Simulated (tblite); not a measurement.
# Run report: C₁₅H₁₅OP, geometry relaxation

System: C₁₅H₁₅OP, SMILES C=C(c1ccccc1)[P@](C)(=O)c1ccccc1.
Method: GFN2-xTB geometry optimisation, gas phase (tblite 0.8.0).

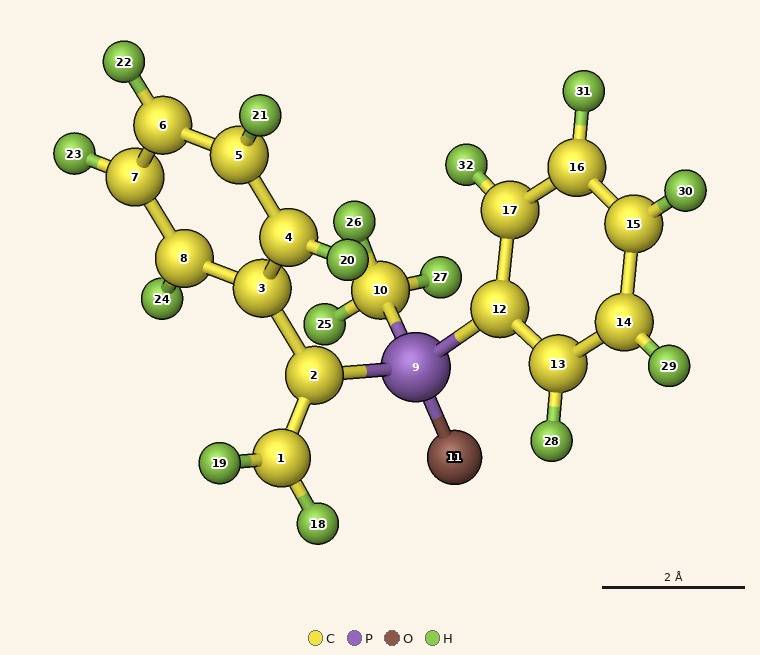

**Figure 1.** The input geometry (ball-and-stick view, seen at a tilt; atoms are numbered from 1 in the order of the input).

The input:
```
{"job": {"kind": "relax", "xc": "GFN2-xTB", "basis": "xTB"}, "charge": 0, "multiplicity": 1}
C      0.920600     1.630500    -2.285000
C      0.679400     0.599300    -1.463900
C      1.571500     0.429100    -0.294700
C      1.233500     1.010200     0.930400
C      2.078300     0.849900     2.040300
C      3.264300     0.133400     1.906400
C      3.616600    -0.421200     0.676400
C      2.775300    -0.267400    -0.419900
P     -0.634600    -0.552000    -1.742300
C      0.122300    -2.171800    -1.533500
O     -1.332000    -0.541300    -3.091500
C     -1.751100    -0.217300    -0.387600
C     -2.745900     0.761600    -0.556100
C     -3.632700     1.065500     0.464400
C     -3.549600     0.401000     1.684500
C     -2.572800    -0.579400     1.877700
C     -1.678300    -0.884400     0.842100
H      0.287500     1.784600    -3.158900
H      1.721800     2.341300    -2.113400
H      0.319300     1.580800     1.052500
H      1.809700     1.300200     2.993400
H      3.926200     0.019300     2.765200
H      4.553000    -0.966300     0.583100
H      3.059100    -0.703700    -1.379100
H      0.867100    -2.334100    -2.321300
H      0.612600    -2.289200    -0.565200
H     -0.639200    -2.946300    -1.620900
H     -2.823400     1.281700    -1.513500
H     -4.399800     1.822900     0.312300
H     -4.242100     0.631300     2.489000
H     -2.500500    -1.104000     2.820100
H     -0.925000    -1.645200     1.017900
```

The first line tells a small driver script what to run in tblite; the rest is the geometry in Å.

Run on 4 CPU threads, shared host.

Run as:
```bash
OMP_NUM_THREADS=4 python <driver script> task.json out
```

What the program printed:
```
step      E/eV     max force
  0   -1261.06442    3.941
  1   -1261.21494    2.824
  2   -1261.28917    0.465
  3   -1261.30459    0.445
  4   -1261.32069    0.388
  5   -1261.32658    0.295
  6   -1261.33592    0.189
  7   -1261.34167    0.175
  8   -1261.34698    0.132
  9   -1261.35088    0.142
 10   -1261.35406    0.120
 11   -1261.35645    0.095
 12   -1261.35749    0.078
 13   -1261.35931    0.101
 14   -1261.36020    0.087
 15   -1261.36181    0.072
 16   -1261.36297    0.086
 17   -1261.36449    0.086
 18   -1261.36594    0.088
 19   -1261.36704    0.072
 20   -1261.36789    0.079
 21   -1261.36889    0.080
 22   -1261.37013    0.081
 23   -1261.37124    0.087
 24   -1261.37187    0.041
 25   -1261.37223    0.043
 26   -1261.37262    0.046
 27   -1261.37309    0.053
 28   -1261.37350    0.037
 29   -1261.37383    0.032
 30   -1261.37411    0.036
 31   -1261.37443    0.046
 32   -1261.37483    0.049
 33   -1261.37535    0.052
 34   -1261.37600    0.059
 35   -1261.37674    0.060
 36   -1261.37745    0.069
 37   -1261.37809    0.062
 38   -1261.37869    0.047
 39   -1261.37923    0.048
 40   -1261.37965    0.035
 41   -1261.37995    0.032
 42   -1261.38018    0.025
 43   -1261.38039    0.033
 44   -1261.38063    0.038
 45   -1261.38091    0.041
 46   -1261.38127    0.038
 47   -1261.38172    0.044
 48   -1261.38224    0.050
 49   -1261.38283    0.055
 50   -1261.38346    0.054
 51   -1261.38415    0.056
 52   -1261.38490    0.056
 53   -1261.38565    0.051
 54   -1261.38633    0.045
 55   -1261.38693    0.047
 56   -1261.38743    0.046
 57   -1261.38787    0.038
 58   -1261.38828    0.042
 59   -1261.38874    0.047
 60   -1261.38925    0.049
 61   -1261.38971    0.034
 62   -1261.39000    0.031
 63   -1261.39025    0.029
 64   -1261.39053    0.031
 65   -1261.39084    0.033
 66   -1261.39110    0.025
 67   -1261.39129    0.022
 68   -1261.39149    0.032
 69   -1261.39173    0.037
 70   -1261.39200    0.038
 71   -1261.39225    0.028
 72   -1261.39246    0.024
 73   -1261.39263    0.029
 74   -1261.39280    0.029
 75   -1261.39299    0.027
 76   -1261.39319    0.027
 77   -1261.39342    0.026
 78   -1261.39365    0.032
 79   -1261.39385    0.036
 80   -1261.39402    0.025
 81   -1261.39416    0.021
 82   -1261.39430    0.021
 83   -1261.39442    0.024
 84   -1261.39454    0.023
 85   -1261.39465    0.023
 86   -1261.39476    0.022
 87   -1261.39488    0.022
 88   -1261.39499    0.024
 89   -1261.39511    0.024
 90   -1261.39524    0.027
 91   -1261.39539    0.026
 92   -1261.39557    0.030
 93   -1261.39576    0.025
 94   -1261.39594    0.030
 95   -1261.39610    0.029
 96   -1261.39624    0.027
 97   -1261.39639    0.023
 98   -1261.39658    0.035
 99   -1261.39681    0.042
100   -1261.39702    0.031
101   -1261.39717    0.031
102   -1261.39731    0.029
103   -1261.39747    0.035
104   -1261.39768    0.040
105   -1261.39786    0.026
106   -1261.39796    0.021
107   -1261.39801    0.017
```

Trajectory as extended XYZ (Å, eV, eV/Å), 3 of the 24 frames kept, from step=0 to step=107:
```
32
Properties=species:S:1:pos:R:3:forces:R:3 step=0 energy=-1261.06442
C     0.9206    1.6305   -2.2850   -0.5700  -0.3880  -0.1120
C     0.6794    0.5993   -1.4639    1.5460   1.6080  -0.2800
C     1.5715    0.4291   -0.2947   -0.0790  -0.0420   0.4250
C     1.2335    1.0102    0.9304    0.5230  -0.3080   0.5240
C     2.0783    0.8499    2.0403   -0.0970  -0.0420  -0.6190
C     3.2643    0.1334    1.9064   -0.0640   0.0660  -0.0090
C     3.6166   -0.4212    0.6764   -0.1920   0.1820   0.1450
C     2.7753   -0.2674   -0.4199    0.1030  -0.1400   0.1320
P    -0.6346   -0.5520   -1.7423   -1.9660  -0.7430  -3.3340
C     0.1223   -2.1718   -1.5335    0.5930  -0.8170   0.6470
O    -1.3320   -0.5413   -3.0915    1.1950   0.5660   2.1760
C    -1.7511   -0.2173   -0.3876   -0.9800   0.1540   1.2910
C    -2.7459    0.7616   -0.5561    0.2730  -0.1400  -0.2170
C    -3.6327    1.0655    0.4644    0.0200  -0.0750   0.1110
C    -3.5496    0.4010    1.6845    0.3200  -0.3180   0.0000
C    -2.5728   -0.5794    1.8777    0.0810   0.3170  -0.7540
C    -1.6783   -0.8844    0.8421   -0.3550   0.2700   0.2520
H     0.2875    1.7846   -3.1589    0.2280  -0.0520   0.2560
H     1.7218    2.3413   -2.1134   -0.1750  -0.1920  -0.0260
H     0.3193    1.5808    1.0525    0.0840  -0.1340  -0.1740
H     1.8097    1.3002    2.9934    0.0670  -0.1330  -0.2570
H     3.9262    0.0193    2.7652   -0.2030   0.0030  -0.2680
H     4.5530   -0.9663    0.5831   -0.2430   0.1250  -0.0320
H     3.0591   -0.7037   -1.3791   -0.1670   0.1710   0.2720
H     0.8671   -2.3341   -2.3213   -0.2280   0.1880   0.0730
H     0.6126   -2.2892   -0.5652    0.0610   0.0300  -0.0770
H    -0.6392   -2.9463   -1.6209   -0.1070   0.1150  -0.1010
H    -2.8234    1.2817   -1.5135    0.1080  -0.2470   0.2740
H    -4.3998    1.8229    0.3123    0.2170  -0.1920   0.0250
H    -4.2421    0.6313    2.4890    0.1220  -0.0130  -0.1820
H    -2.5005   -1.1040    2.8201   -0.0140   0.0400  -0.0700
H    -0.9250   -1.6452    1.0179   -0.0990   0.1400  -0.0920
32
Properties=species:S:1:pos:R:3:forces:R:3 step=42 energy=-1261.38018
C     0.8916    1.6244   -2.3690    0.0090   0.0000  -0.0020
C     0.7595    0.6581   -1.4727   -0.0200  -0.0020  -0.0100
C     1.6114    0.4777   -0.2873   -0.0140  -0.0090  -0.0190
C     1.2350    0.9958    0.9465   -0.0040  -0.0060  -0.0150
C     2.0404    0.8047    2.0554   -0.0170  -0.0150  -0.0010
C     3.2229    0.0922    1.9453   -0.0020   0.0110  -0.0080
C     3.6053   -0.4212    0.7171   -0.0110  -0.0140  -0.0010
C     2.8040   -0.2304   -0.3939   -0.0070   0.0030  -0.0050
P    -0.6179   -0.5162   -1.7486    0.0050   0.0120  -0.0010
C     0.1060   -2.1886   -1.5392   -0.0070   0.0180   0.0090
O    -1.2777   -0.3395   -3.0469   -0.0020   0.0140   0.0100
C    -1.7338   -0.2248   -0.3368    0.0170   0.0000  -0.0130
C    -2.7263    0.7229   -0.5514   -0.0040  -0.0180  -0.0040
C    -3.6212    1.0340    0.4553    0.0020  -0.0060  -0.0020
C    -3.5255    0.3944    1.6808    0.0040   0.0020   0.0010
C    -2.5346   -0.5497    1.8965    0.0120  -0.0030   0.0000
C    -1.6316   -0.8572    0.8937   -0.0020   0.0000  -0.0180
H     0.2180    1.6659   -3.2105    0.0110   0.0040  -0.0060
H     1.6559    2.3820   -2.3034    0.0190   0.0050   0.0070
H     0.3131    1.5542    1.0287   -0.0040  -0.0110   0.0090
H     1.7423    1.2128    3.0099   -0.0070   0.0020   0.0070
H     3.8480   -0.0593    2.8130   -0.0070   0.0060  -0.0020
H     4.5290   -0.9734    0.6246    0.0040   0.0010   0.0000
H     3.0958   -0.6266   -1.3564    0.0130  -0.0070   0.0100
H     0.7320   -2.3643   -2.4137   -0.0130  -0.0120   0.0160
H     0.6965   -2.2941   -0.6346    0.0030   0.0210   0.0000
H    -0.7140   -2.9058   -1.5432    0.0110  -0.0050  -0.0040
H    -2.7892    1.1944   -1.5221    0.0010  -0.0090   0.0060
H    -4.3940    1.7688    0.2847   -0.0040   0.0050   0.0080
H    -4.2255    0.6301    2.4688   -0.0010  -0.0030   0.0040
H    -2.4667   -1.0521    2.8502    0.0080   0.0060   0.0180
H    -0.8580   -1.5901    1.0681    0.0040   0.0100   0.0060
32
Properties=species:S:1:pos:R:3:forces:R:3 step=107 energy=-1261.39801
C     1.0552    1.5477   -2.4786    0.0000  -0.0050   0.0030
C     0.7895    0.6717   -1.5209    0.0100  -0.0040  -0.0060
C     1.5876    0.4872   -0.3005    0.0010  -0.0040  -0.0050
C     1.1400    0.9594    0.9282    0.0070  -0.0040  -0.0040
C     1.8877    0.7372    2.0712   -0.0090  -0.0040   0.0030
C     3.0849    0.0448    2.0001   -0.0020   0.0020   0.0020
C     3.5428   -0.4148    0.7764   -0.0040   0.0010  -0.0010
C     2.7994   -0.1932   -0.3682   -0.0020  -0.0080  -0.0010
P    -0.6414   -0.4403   -1.7835    0.0040   0.0070  -0.0090
C     0.0551   -2.1305   -1.6162   -0.0030   0.0020  -0.0010
O    -1.3213   -0.2166   -3.0635   -0.0080   0.0010  -0.0080
C    -1.7216   -0.1878   -0.3391    0.0010   0.0020   0.0030
C    -2.8105    0.6502   -0.5365    0.0050   0.0050   0.0020
C    -3.6658    0.9392    0.5111   -0.0020  -0.0030   0.0020
C    -3.4332    0.3867    1.7601   -0.0020   0.0010   0.0000
C    -2.3514   -0.4570    1.9570   -0.0060   0.0010   0.0020
C    -1.4921   -0.7451    0.9117    0.0020   0.0010   0.0040
H     0.4228    1.5980   -3.3510    0.0020   0.0000   0.0110
H     1.8883    2.2316   -2.4237   -0.0160  -0.0050  -0.0010
H     0.2088    1.5053    0.9833    0.0150   0.0000  -0.0030
H     1.5306    1.1030    3.0227   -0.0010   0.0090   0.0030
H     3.6621   -0.1343    2.8951   -0.0020   0.0080   0.0030
H     4.4796   -0.9487    0.7122    0.0020   0.0020   0.0090
H     3.1494   -0.5516   -1.3258    0.0020  -0.0080  -0.0020
H     0.6471   -2.3210   -2.5104   -0.0020   0.0080  -0.0040
H     0.6758   -2.2461   -0.7332    0.0020   0.0040   0.0030
H    -0.7753   -2.8345   -1.5889   -0.0030  -0.0040   0.0000
H    -2.9734    1.0587   -1.5235    0.0020   0.0040   0.0000
H    -4.5103    1.5946    0.3563   -0.0020  -0.0060   0.0010
H    -4.0969    0.6120    2.5819    0.0000  -0.0040   0.0030
H    -2.1756   -0.8897    2.9313    0.0030  -0.0020  -0.0040
H    -0.6469   -1.3970    1.0738    0.0060   0.0000  -0.0050
```

Key numbers:

```json
{"quantity": "outcome", "value": "converged"}
{"quantity": "total energy", "value": "−1261.3980 eV"}
{"quantity": "HOMO", "value": "−10.73 eV"}
{"quantity": "LUMO", "value": "−6.88 eV"}
{"quantity": "point group", "value": "C1"}
{"quantity": "dipole moment", "value": "4.23 D"}
{"quantity": "wall time", "value": "2.6 s (CPU time 3.8 s)"}
{"quantity": "peak memory", "value": "0.18 GiB"}
```

Hardware used: 4 threads of Arm Neoverse N1. The machine was shared with other jobs.
